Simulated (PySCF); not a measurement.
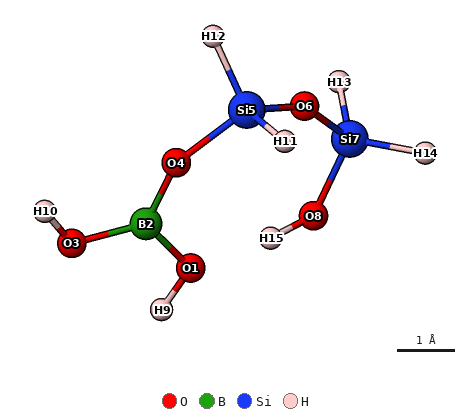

Figure 1. The structure as given in the input (ball-and-stick view, seen at a tilt; atoms are numbered from 1 in the order of the input). Bond lengths as drawn: B–O 1.37 to 1.39 Å, H–O 0.95 to 0.97 Å, H–Si 1.44 to 1.48 Å and O–Si 1.59 to 1.64 Å.

**Geometry relaxation of BSi$_{2}$H$_{7}$O$_{5}$**

BSi$_{2}$H$_{7}$O$_{5}$, computed with PBE0-D3(BJ)/def2-SVP geometry optimisation, gas phase (PySCF 2.14.0).

The input
```
{"job": {"xc": "PBE0", "basis": "def2-SVP", "d3": "d3bj", "grid": 2, "kind": "geom", "shake": 0.01}, "charge": 0, "multiplicity": 1}
O     -1.729178    -0.444597     0.576782
B     -1.623329     0.892032     0.209138
O     -2.784773     1.605156     0.018674
O     -0.385593     1.455370     0.045035
Si     1.195987     1.284585     0.036797
O      1.709081    -0.172524    -0.331885
Si     1.623281    -1.813462    -0.394266
O      0.156910    -2.327299    -0.007511
H     -2.665880    -0.688985     0.671923
H     -2.641583     2.518726    -0.214773
H      1.629013     1.617704     1.407964
H      1.611368     2.174828    -1.031491
H      1.876044    -2.125287    -1.796511
H      2.568980    -2.293953     0.586250
H     -0.551251    -1.707667     0.238544
```

The first line tells a small driver script what to run in PySCF; the rest is the geometry in Å.

Hardware: 1 CPU thread, shared host.

Launch command:
```bash
OMP_NUM_THREADS=1 python <driver script> task.json out
```

What the program printed
```
step   0  E = -983.33814477  max force = 0.071098
step   1  E = -983.34987729  max force = 0.005451
step   2  E = -983.35026594  max force = 0.002272
step   3  E = -983.34902105  max force = 0.008599
step   4  E = -983.35006384  max force = 0.004745
step   5  E = -983.35033573  max force = 0.002009
step   6  E = -983.35039517  max force = 0.001615
step   7  E = -983.35042074  max force = 0.001208
step   8  E = -983.35045957  max force = 0.000893
step   9  E = -983.35055078  max force = 0.001131
step  10  E = -983.35060141  max force = 0.001417
step  11  E = -983.35067785  max force = 0.001656
step  12  E = -983.35077306  max force = 0.001484
step  13  E = -983.35088213  max force = 0.003554
step  14  E = -983.35110181  max force = 0.004005
step  15  E = -983.35063776  max force = 0.006468
step  16  E = -983.35202087  max force = 0.003757
step  17  E = -983.35223416  max force = 0.002352
step  18  E = -983.35244960  max force = 0.002304
step  19  E = -983.35262240  max force = 0.001904
step  20  E = -983.35277008  max force = 0.001599
step  21  E = -983.35288896  max force = 0.001726
step  22  E = -983.35294381  max force = 0.001025
step  23  E = -983.35296741  max force = 0.000667
step  24  E = -983.35298333  max force = 0.000492
step  25  E = -983.35299428  max force = 0.000799
step  26  E = -983.35299893  max force = 0.000649
step  27  E = -983.35300001  max force = 0.000383
optimisation converged
```

Trajectory as extended XYZ (Å, eV, eV/Å), 15 of the 28 frames kept, from step=0 to step=27
```
15
Properties=species:S:1:pos:R:3:forces:R:3 step=0 energy=-26757.99385
O    -1.7292   -0.4446    0.5768   -0.5115   0.6432  -0.1258
B    -1.6233    0.8920    0.2091    0.1002   0.2327  -0.0634
O    -2.7848    1.6052    0.0187    0.5147  -0.9435   0.2922
O    -0.3856    1.4554    0.0450   -3.6560  -0.2296   0.0802
Si    1.1960    1.2846    0.0368    1.6515   1.0016   0.5508
O     1.7091   -0.1725   -0.3319    0.4788  -0.9453  -0.3105
Si    1.6233   -1.8135   -0.3943    0.2505   0.4352  -0.4012
O     0.1569   -2.3273   -0.0075   -1.3813  -0.5693   0.3956
H    -2.6659   -0.6890    0.6719    0.4265   0.0226  -0.0434
H    -2.6416    2.5187   -0.2148    0.1858   0.3957  -0.1156
H     1.6290    1.6177    1.4080    0.2830   0.2384   0.1696
H     1.6114    2.1748   -1.0315    0.4922   0.5959  -0.3203
H     1.8760   -2.1253   -1.7965    0.4161  -0.3940  -0.4786
H     2.5690   -2.2940    0.5863    0.7787  -0.4779   0.3620
H    -0.5513   -1.7077    0.2385   -0.0293  -0.0057   0.0084
15
Properties=species:S:1:pos:R:3:forces:R:3 step=2 energy=-26758.32368
O    -1.7370   -0.4377    0.5149   -0.0360   0.0605   0.0202
B    -1.6559    0.9062    0.2279    0.0048  -0.0144  -0.0271
O    -2.8169    1.6117    0.1515    0.0131  -0.0387   0.0205
O    -0.4535    1.4911    0.0222   -0.0655   0.1043  -0.0178
Si    1.2002    1.3360    0.0298    0.0632  -0.0239   0.0377
O     1.6616   -0.1868   -0.3379    0.0357  -0.0014  -0.0332
Si    1.5995   -1.8477   -0.4223    0.0523   0.0188  -0.0063
O     0.1035   -2.3799   -0.0162    0.0305  -0.1168   0.0005
H    -2.6501   -0.7218    0.6319   -0.0097  -0.0024   0.0028
H    -2.6617    2.5382   -0.0554    0.0131   0.0019  -0.0006
H     1.6833    1.7161    1.3849   -0.0208  -0.0288   0.0103
H     1.7130    2.2761   -0.9981   -0.0160  -0.0201  -0.0229
H     1.9489   -2.2386   -1.8168   -0.0305   0.0229  -0.0107
H     2.6295   -2.3927    0.5068   -0.0239   0.0146   0.0279
H    -0.5775   -1.7174    0.1992   -0.0103   0.0236  -0.0013
15
Properties=species:S:1:pos:R:3:forces:R:3 step=4 energy=-26758.31818
O    -1.7827   -0.4100    0.5358    0.1180   0.0071  -0.0396
B    -1.6767    0.9299    0.2341    0.0012  -0.1073   0.0056
O    -2.8301    1.6496    0.1511    0.0773  -0.0441   0.0164
O    -0.4631    1.4981    0.0234   -0.1327  -0.0242  -0.0064
Si    1.1901    1.3218    0.0310    0.0034   0.0606   0.0105
O     1.6614   -0.1981   -0.3354   -0.0599  -0.0234  -0.0061
Si    1.6294   -1.8575   -0.4283    0.1690   0.0572  -0.0329
O     0.1490   -2.4352   -0.0271   -0.2440   0.0641   0.0855
H    -2.7022   -0.6754    0.6549    0.0565   0.0280  -0.0107
H    -2.6614    2.5710   -0.0648    0.0094   0.0512  -0.0115
H     1.6711    1.7003    1.3863   -0.0029  -0.0182   0.0183
H     1.7017    2.2515   -1.0065    0.0041   0.0020  -0.0041
H     1.9790   -2.2230   -1.8287   -0.0099  -0.0131  -0.0059
H     2.6679   -2.3812    0.5040   -0.0252  -0.0060  -0.0014
H    -0.5467   -1.7890    0.1925    0.0358  -0.0339  -0.0177
15
Properties=species:S:1:pos:R:3:forces:R:3 step=6 energy=-26758.32720
O    -1.7287   -0.4263    0.5185    0.0172  -0.0003   0.0058
B    -1.6519    0.9149    0.2206    0.0066  -0.0446   0.0414
O    -2.8192    1.6089    0.1485    0.0124   0.0391  -0.0163
O    -0.4533    1.5091    0.0134   -0.0830   0.0459  -0.0375
Si    1.1999    1.3346    0.0315    0.0389  -0.0224   0.0248
O     1.6582   -0.1890   -0.3373   -0.0135   0.0126  -0.0241
Si    1.5991   -1.8486   -0.4251    0.0063  -0.0195   0.0116
O     0.1084   -2.3960   -0.0114    0.0233  -0.0359   0.0058
H    -2.6415   -0.7100    0.6413    0.0055   0.0068  -0.0018
H    -2.6698    2.5358   -0.0617   -0.0066   0.0105  -0.0020
H     1.6712    1.6993    1.3945   -0.0029  -0.0017   0.0019
H     1.7222    2.2673   -0.9981   -0.0006   0.0007   0.0045
H     1.9329   -2.2273   -1.8263    0.0030   0.0000  -0.0005
H     2.6292   -2.3881    0.5063    0.0041  -0.0005  -0.0053
H    -0.5701   -1.7319    0.2075   -0.0108   0.0093  -0.0084
15
Properties=species:S:1:pos:R:3:forces:R:3 step=8 energy=-26758.32895
O    -1.7165   -0.4123    0.5436   -0.0175  -0.0013   0.0038
B    -1.6523    0.9238    0.2220    0.0171  -0.0068   0.0067
O    -2.8204    1.6141    0.1271   -0.0135  -0.0121   0.0057
O    -0.4578    1.5230    0.0077    0.0145   0.0408  -0.0459
Si    1.1949    1.3321    0.0385    0.0177  -0.0242   0.0278
O     1.6481   -0.1923   -0.3364   -0.0377  -0.0015  -0.0215
Si    1.5969   -1.8522   -0.4321    0.0082   0.0093   0.0102
O     0.1134   -2.4110   -0.0039   -0.0024   0.0002   0.0138
H    -2.6273   -0.7006    0.6685   -0.0081  -0.0040   0.0037
H    -2.6715    2.5371   -0.1006    0.0022  -0.0081   0.0021
H     1.6572    1.6840    1.4081    0.0017   0.0001  -0.0018
H     1.7310    2.2656   -0.9829    0.0044   0.0062   0.0069
H     1.9160   -2.2215   -1.8393    0.0046  -0.0007   0.0015
H     2.6394   -2.3904    0.4857    0.0044  -0.0047  -0.0062
H    -0.5643   -1.7467    0.2164    0.0044   0.0067  -0.0067
15
Properties=species:S:1:pos:R:3:forces:R:3 step=10 energy=-26758.33281
O    -1.6716   -0.3595    0.6309    0.0729  -0.0292   0.0031
B    -1.6346    0.9474    0.2021   -0.0639  -0.0025  -0.0122
O    -2.8244    1.5824    0.0226    0.0132   0.0282   0.0051
O    -0.4564    1.5742   -0.0355    0.0377  -0.0716  -0.0253
Si    1.1900    1.3248    0.0735   -0.0107   0.0057   0.0260
O     1.6133   -0.1995   -0.3361   -0.0258   0.0025  -0.0291
Si    1.5745   -1.8574   -0.4620   -0.0073   0.0282   0.0119
O     0.1298   -2.4293    0.0759    0.0063   0.0483   0.0268
H    -2.5793   -0.6554    0.7641    0.0043   0.0010  -0.0014
H    -2.7017    2.4893   -0.2750   -0.0049   0.0007  -0.0005
H     1.5979    1.6129    1.4750   -0.0012  -0.0023   0.0013
H     1.8006    2.2751   -0.8879    0.0074   0.0094   0.0071
H     1.7867   -2.1965   -1.8968   -0.0020   0.0025  -0.0005
H     2.6887   -2.4061    0.3595   -0.0030  -0.0066  -0.0007
H    -0.5267   -1.7496    0.3121   -0.0232  -0.0144  -0.0116
15
Properties=species:S:1:pos:R:3:forces:R:3 step=12 energy=-26758.33748
O    -1.6245   -0.3392    0.6744   -0.0120   0.0164   0.0056
B    -1.6228    0.9424    0.1704    0.0115   0.0219   0.0012
O    -2.8251    1.5365   -0.0549   -0.0015  -0.0063   0.0114
O    -0.4572    1.5868   -0.0898   -0.0028  -0.0523  -0.0130
Si    1.1813    1.3267    0.1003   -0.0355   0.0476   0.0425
O     1.5977   -0.1871   -0.3456    0.0763   0.0087  -0.0588
Si    1.5574   -1.8421   -0.4819   -0.0147  -0.0185   0.0082
O     0.1608   -2.4154    0.1682   -0.0096  -0.0020   0.0352
H    -2.5247   -0.6479    0.8290    0.0074  -0.0020  -0.0037
H    -2.7214    2.4284   -0.4008    0.0005   0.0036  -0.0006
H     1.5229    1.5601    1.5298   -0.0081  -0.0076   0.0044
H     1.8490    2.3085   -0.7889   -0.0008  -0.0051  -0.0010
H     1.6615   -2.1679   -1.9321   -0.0062   0.0100  -0.0029
H     2.7295   -2.4019    0.2457   -0.0046  -0.0005   0.0032
H    -0.4977   -1.7352    0.3986    0.0001  -0.0138  -0.0318
15
Properties=species:S:1:pos:R:3:forces:R:3 step=14 energy=-26758.34642
O    -1.5802   -0.3071    0.7450   -0.0673   0.0221  -0.0279
B    -1.6160    0.9248    0.1278    0.0753  -0.0081   0.0307
O    -2.8298    1.4703   -0.1462   -0.0212  -0.0152  -0.0002
O    -0.4611    1.5651   -0.1872   -0.0594   0.0676   0.0022
Si    1.1598    1.3234    0.1348   -0.0682   0.0215   0.0523
O     1.6152   -0.1527   -0.3912    0.2059   0.0174  -0.0833
Si    1.5580   -1.8072   -0.5148   -0.0356  -0.0464   0.0043
O     0.2499   -2.3745    0.3037   -0.0147  -0.0459   0.0472
H    -2.4696   -0.6206    0.9456    0.0010  -0.0043  -0.0018
H    -2.7456    2.3308   -0.5690    0.0029  -0.0004   0.0019
H     1.3739    1.4524    1.6022   -0.0057  -0.0074   0.0025
H     1.8891    2.3745   -0.6154   -0.0092  -0.0190  -0.0160
H     1.4960   -2.1265   -1.9694   -0.0049   0.0081  -0.0037
H     2.7957   -2.3807    0.0793   -0.0094  -0.0014  -0.0014
H    -0.4485   -1.7191    0.4773    0.0104   0.0113  -0.0070
15
Properties=species:S:1:pos:R:3:forces:R:3 step=15 energy=-26758.33380
O    -1.6497   -0.3265    0.6203    0.0502   0.0389   0.0457
B    -1.6680    0.9129    0.0163    0.0580  -0.3326   0.0259
O    -2.8667    1.5044   -0.2229   -0.0543   0.0287  -0.0018
O    -0.4943    1.4941   -0.3375    0.0266   0.2916   0.1145
Si    1.0846    1.2708    0.1625   -0.1420  -0.0257  -0.0717
O     1.6768   -0.0730   -0.5626    0.2659  -0.0079  -0.0042
Si    1.6241   -1.7355   -0.5485   -0.0335   0.0113  -0.0970
O     0.6670   -2.2626    0.6837   -0.2034   0.0790   0.1779
H    -2.5349   -0.6181    0.8644   -0.0005   0.0022  -0.0421
H    -2.7638    2.3641   -0.6440    0.0107  -0.0243   0.0087
H     1.1100    1.1357    1.6452   -0.0164   0.0072   0.0052
H     1.8386    2.4610   -0.2936    0.0201  -0.0132  -0.0319
H     1.1324   -2.1260   -1.9017   -0.0229  -0.0463   0.0452
H     2.9807   -2.2866   -0.3015    0.0059   0.0173  -0.0134
H    -0.1502   -1.7619    0.8426    0.0356  -0.0263  -0.1609
15
Properties=species:S:1:pos:R:3:forces:R:3 step=17 energy=-26758.37724
O    -1.6042   -0.3864    0.5973   -0.0586  -0.0175   0.0547
B    -1.6406    0.8780    0.0536    0.0412  -0.0794  -0.1210
O    -2.8551    1.4504   -0.1536   -0.0032   0.0163   0.0135
O    -0.4844    1.5041   -0.2834   -0.0664   0.1204   0.0860
Si    1.1215    1.2986    0.1295    0.0225  -0.0771   0.0122
O     1.7182   -0.0641   -0.5639    0.0681   0.0449  -0.0148
Si    1.6013   -1.7271   -0.5115   -0.0602  -0.0619   0.0298
O     0.5090   -2.1901    0.6311    0.0907  -0.0164   0.0161
H    -2.4876   -0.7129    0.8008   -0.0199   0.0153  -0.0076
H    -2.7732    2.3282   -0.5396    0.0000   0.0002   0.0004
H     1.2105    1.2188    1.6140    0.0019   0.0190  -0.0010
H     1.8422    2.4749   -0.4101   -0.0036  -0.0100  -0.0205
H     1.2198   -2.1572   -1.8873   -0.0048   0.0114  -0.0050
H     2.9173   -2.2984   -0.1278    0.0033  -0.0003  -0.0102
H    -0.3079   -1.6639    0.6731   -0.0108   0.0350  -0.0326
15
Properties=species:S:1:pos:R:3:forces:R:3 step=19 energy=-26758.38780
O    -1.6526   -0.4503    0.5042    0.0626  -0.0165  -0.0030
B    -1.6561    0.8433    0.0323   -0.0002   0.0109  -0.0296
O    -2.8604    1.4453   -0.1551   -0.0133  -0.0025  -0.0223
O    -0.4913    1.4851   -0.2408   -0.0225  -0.0147   0.0979
Si    1.1261    1.2837    0.1332    0.0199   0.0150  -0.0869
O     1.7476   -0.0309   -0.6370   -0.0384  -0.0356   0.0593
Si    1.6065   -1.6929   -0.5011    0.0564   0.0369  -0.0656
O     0.6247   -2.0765    0.7635   -0.0505   0.0454   0.0490
H    -2.5482   -0.7780    0.6427    0.0063   0.0049   0.0049
H    -2.7612    2.3428   -0.4881    0.0016  -0.0025  -0.0001
H     1.2450    1.1506    1.6111    0.0003   0.0000  -0.0022
H     1.8109    2.4927   -0.3804    0.0028   0.0003   0.0079
H     1.0859   -2.1735   -1.8131   -0.0142   0.0054   0.0039
H     2.9462   -2.2674   -0.2190   -0.0147  -0.0119   0.0060
H    -0.2366   -1.6214    0.7700    0.0038  -0.0350  -0.0192
15
Properties=species:S:1:pos:R:3:forces:R:3 step=21 energy=-26758.39506
O    -1.6540   -0.4796    0.4846    0.0528  -0.0247  -0.0155
B    -1.6483    0.8276    0.0501   -0.0461  -0.0078   0.0052
O    -2.8525    1.4104   -0.1971    0.0192   0.0110  -0.0113
O    -0.4851    1.5003   -0.1270    0.0641  -0.0321   0.0160
Si    1.1530    1.3031    0.1510   -0.0411   0.0123  -0.0223
O     1.7409   -0.0186   -0.6335   -0.0664  -0.0693   0.0279
Si    1.5764   -1.6802   -0.4980    0.0363   0.0812  -0.0499
O     0.6393   -2.0486    0.8047   -0.0887   0.0304   0.0168
H    -2.5530   -0.8218    0.5461    0.0207   0.0017   0.0078
H    -2.7491    2.3168   -0.5030   -0.0088   0.0139  -0.0021
H     1.3540    1.1901    1.6210    0.0079   0.0037   0.0025
H     1.8022    2.5083   -0.4147    0.0048   0.0031   0.0038
H     0.9886   -2.1471   -1.7864   -0.0036   0.0078   0.0005
H     2.9153   -2.2784   -0.2721   -0.0021  -0.0060   0.0069
H    -0.2412   -1.6295    0.7966    0.0510  -0.0252   0.0136
15
Properties=species:S:1:pos:R:3:forces:R:3 step=23 energy=-26758.39719
O    -1.6436   -0.4857    0.4740    0.0245   0.0026  -0.0039
B    -1.6433    0.8283    0.0598   -0.0160  -0.0338  -0.0023
O    -2.8451    1.4080   -0.2035   -0.0043   0.0079   0.0048
O    -0.4813    1.5094   -0.0851    0.0343   0.0149  -0.0065
Si    1.1597    1.3152    0.1585   -0.0058   0.0065   0.0217
O     1.7232   -0.0233   -0.6117   -0.0227  -0.0104  -0.0042
Si    1.5586   -1.6831   -0.5022    0.0053   0.0129  -0.0222
O     0.6311   -2.0753    0.8010   -0.0123   0.0015   0.0217
H    -2.5396   -0.8373    0.5208   -0.0018  -0.0019  -0.0015
H    -2.7433    2.3202   -0.4930    0.0000  -0.0069   0.0035
H     1.3969    1.2306    1.6254    0.0015   0.0011  -0.0030
H     1.8009    2.5080   -0.4423    0.0028   0.0008  -0.0008
H     0.9597   -2.1237   -1.7948    0.0007  -0.0043   0.0010
H     2.8967   -2.2898   -0.2940    0.0003  -0.0004  -0.0032
H    -0.2437   -1.6486    0.8095   -0.0064   0.0093  -0.0051
15
Properties=species:S:1:pos:R:3:forces:R:3 step=25 energy=-26758.39792
O    -1.6266   -0.5020    0.4411    0.0035  -0.0073   0.0050
B    -1.6375    0.8233    0.0662    0.0164   0.0020  -0.0052
O    -2.8440    1.4011   -0.1773   -0.0106   0.0013   0.0046
O    -0.4804    1.5179   -0.0597   -0.0368   0.0108  -0.0011
Si    1.1624    1.3236    0.1589    0.0411  -0.0114   0.0105
O     1.7089   -0.0202   -0.6144   -0.0086   0.0170  -0.0127
Si    1.5436   -1.6789   -0.5085    0.0027  -0.0123   0.0025
O     0.6422   -2.0730    0.8134   -0.0047  -0.0039   0.0032
H    -2.5194   -0.8630    0.4746   -0.0022  -0.0001  -0.0021
H    -2.7508    2.3222   -0.4401    0.0032  -0.0006   0.0011
H     1.4247    1.2470    1.6218   -0.0024  -0.0019  -0.0003
H     1.7979    2.5117   -0.4577   -0.0016   0.0000   0.0002
H     0.9166   -2.1156   -1.7891    0.0012  -0.0026  -0.0004
H     2.8843   -2.2895   -0.3299    0.0014   0.0024  -0.0041
H    -0.2351   -1.6518    0.8231   -0.0026   0.0067  -0.0012
15
Properties=species:S:1:pos:R:3:forces:R:3 step=27 energy=-26758.39808
O    -1.6131   -0.5126    0.4188   -0.0031  -0.0020   0.0026
B    -1.6332    0.8226    0.0801    0.0031   0.0119  -0.0023
O    -2.8455    1.4001   -0.1354    0.0033  -0.0025  -0.0015
O    -0.4815    1.5275   -0.0373   -0.0103  -0.0062   0.0083
Si    1.1648    1.3243    0.1564    0.0117  -0.0084  -0.0027
O     1.6940   -0.0163   -0.6346   -0.0142   0.0071  -0.0174
Si    1.5318   -1.6757   -0.5245    0.0049  -0.0022   0.0185
O     0.6561   -2.0667    0.8165   -0.0009   0.0027  -0.0197
H    -2.5040   -0.8794    0.4421    0.0030   0.0004   0.0028
H    -2.7584    2.3276   -0.3770   -0.0003   0.0032   0.0021
H     1.4465    1.2361    1.6148   -0.0004  -0.0013   0.0015
H     1.7956    2.5144   -0.4611    0.0002   0.0002   0.0019
H     0.8794   -2.1171   -1.7904    0.0009   0.0031  -0.0040
H     2.8776   -2.2829   -0.3739   -0.0010  -0.0014   0.0025
H    -0.2233   -1.6491    0.8280    0.0031  -0.0046   0.0075
```

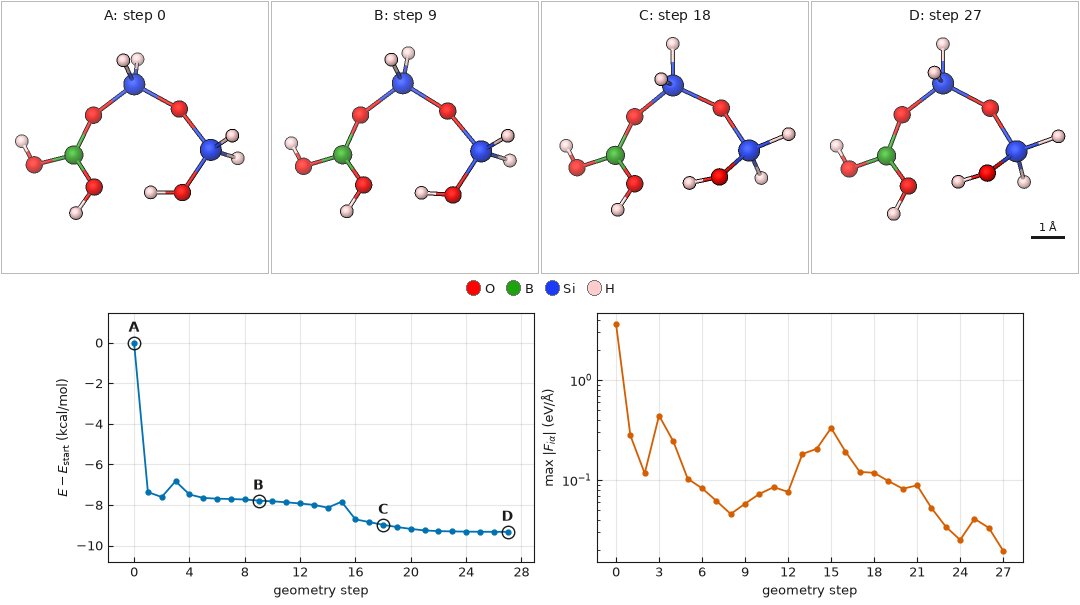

Figure 2. Frames of the relaxation (ball-and-stick view, seen at a tilt) above the curves, on which the letters mark them (steps are counted from 0).

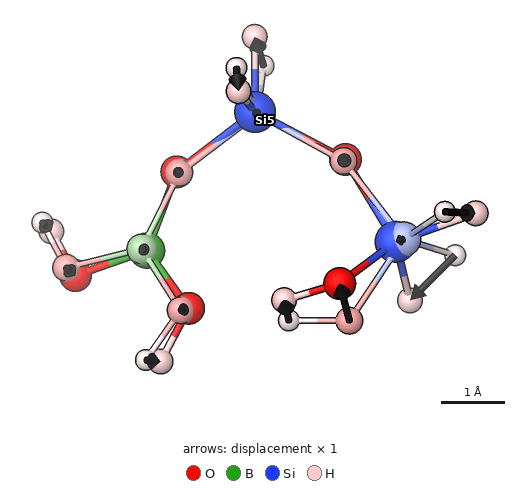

Figure 3. Start (faint) and end (solid) with the displacements as black arrows, at true length (ball-and-stick view, seen at a tilt). The two geometries are laid on each other by the best rigid fit. Over 27 geometry steps the energy falls by 9.32 kcal/mol. The largest force component goes from 3.7 to 0.02 eV/Å. The atom that moves furthest after the best rigid fit is H13 (1.03 Å). By element the largest moves are H 1.03 Å, O 1.01 Å, B 0.20 Å, Si 0.16 Å. Among the contacts that change: O4–Si5 1.591 → 1.670 Å, Si5–O6 1.588 → 1.644 Å, Si7–O8 1.601 → 1.649 Å, Si7–H14 1.445 → 1.484 Å. Among the angles that change: Si5–O6–Si7 155.2° → 138.3°, B2–O4–Si5 148.7° → 139.8°, Si7–O8–H15 121.6° → 112.8°. (Atoms are counted from 1 in the order of the input.)

Summary

```csv
quantity,value
outcome,converged
total energy,−983.353000 hartree
dipole moment,2.88 D
point group,C1
wall time,7.9 min
peak memory,0.8 GiB
```

Hardware: one thread of Arm Neoverse V1. The machine was shared with other jobs.
